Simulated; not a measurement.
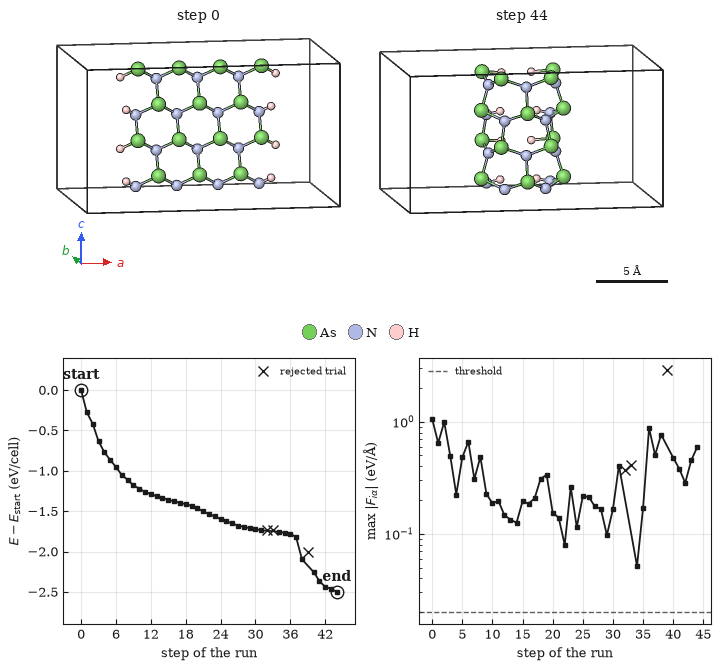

First and last geometry of a relaxation of a wire of composition As7H4N7, with the history of the run. Style: ball-and-stick. Shown: the 2 repeat of the cell, with the vacuum cut short, slightly off an axis.

Case: armchair ribbon, 7 formula units a period, edges capped with H.

Computed with an electronic-structure code, DFT PBE, scalar-relativistic, plane waves, PAW.

Input file:
```yaml
crystal:
  lattice:
    - [20.2, 0.0, 0.0]
    - [0.0, 10.3, 0.0]
    - [0.0, 0.0, 5.1368944173]
  atoms:
    - { symbol: As, position: [0.6468211572, 0.4538707529, 0.3333333333] }
    - { symbol: As, position: [0.7202317357, 0.4538707529, 0.8333333333] }
    - { symbol: As, position: [0.5, 0.4538707529, 0.3333333333] }
    - { symbol: As, position: [0.5734105786, 0.4538707529, 0.8333333333] }
    - { symbol: As, position: [0.3531788428, 0.4538707529, 0.3333333333] }
    - { symbol: As, position: [0.4265894214, 0.4538707529, 0.8333333333] }
    - { symbol: As, position: [0.2797682643, 0.4538707529, 0.8333333333] }
    - { symbol: "N", position: [0.7202317357, 0.5461292471, 0.1666666667] }
    - { symbol: "N", position: [0.5734105786, 0.5461292471, 0.1666666667] }
    - { symbol: "N", position: [0.6468211572, 0.5461292471, 0.6666666667] }
    - { symbol: "N", position: [0.4265894214, 0.5461292471, 0.1666666667] }
    - { symbol: "N", position: [0.5, 0.5461292471, 0.6666666667] }
    - { symbol: "N", position: [0.2797682643, 0.5461292471, 0.1666666667] }
    - { symbol: "N", position: [0.3531788428, 0.5461292471, 0.6666666667] }
    - { symbol: H, position: [0.7772116256, 0.5254800351, 0.703969848] }
    - { symbol: H, position: [0.2227883744, 0.5254800351, 0.703969848] }
    - { symbol: H, position: [0.7584682408, 0.4980756499, 0.2534763739] }
    - { symbol: H, position: [0.2415317592, 0.4980756499, 0.2534763739] }
basis:
  ecutwfc: 420
kpoints:
  mp_grid: { grid: [1, 1, 7] }
hamiltonian:
  xc: pbe
scf:
  occupations: { method: gaussian, width: 0.05 }
output:
  forces: true
  stress: true
  eigenvalues: true
  populations: true
  write_density: true
  write_potential: true
  elf: true
  volumetric_format: npy
relax:
  adjacent_minimum: "off"
  f_tol: 0.02
  max_steps: 45
  cell: { fix: [a, b, alpha, beta, gamma], stress_tol: 0.03 }
```

Run as
```bash
dft run input.yaml --threads 4 --pin off --max-ram 9216MiB --backend cpu --events-out ev --progress --plain --runs-dir out
```

> Did the run converge, and what did it change?

The relaxation stopped without meeting its thresholds, so the last structure isn't shown to be converged. It used up its limit of 45 steps. After 41 accepted moves (44 points after the start) the energy has fallen by 2.501 eV per cell of the calculation. The largest force component goes from 1.1 to 0.6 eV/Å. The line search rejected the trial steps at points 32, 33, 39 of the run. The largest moves relative to the layer's centre, 4.89 Å, are those of H15 and H16. By element the largest moves are H 4.89 Å, As 2.82 Å, N 2.38 Å. Along the periodic axis the drawn cell goes c 10.274 → 9.804 Å (−4.6 %). Some distances before and after: As1–As3 2.966 → 3.623 Å, As4–As6 2.966 → 3.595 Å, As2–As4 2.966 → 3.559 Å, As1–N10 1.958 → 1.889 Å. Among the angles between lasting bonds that change: As4–N12–As6 98.4° → 141.1°, As3–N11–As5 98.4° → 140.4°, As6–N14–As7 98.4° → 137.1°.

Cost: the PBE cell relaxation behind this (18 atoms in its input) lasted 13 min of wall time on 4 threads of Intel Xeon Platinum 8488C (Sapphire Rapids), with a peak memory of 2.1 GiB. The host was shared, and the program was a development build.
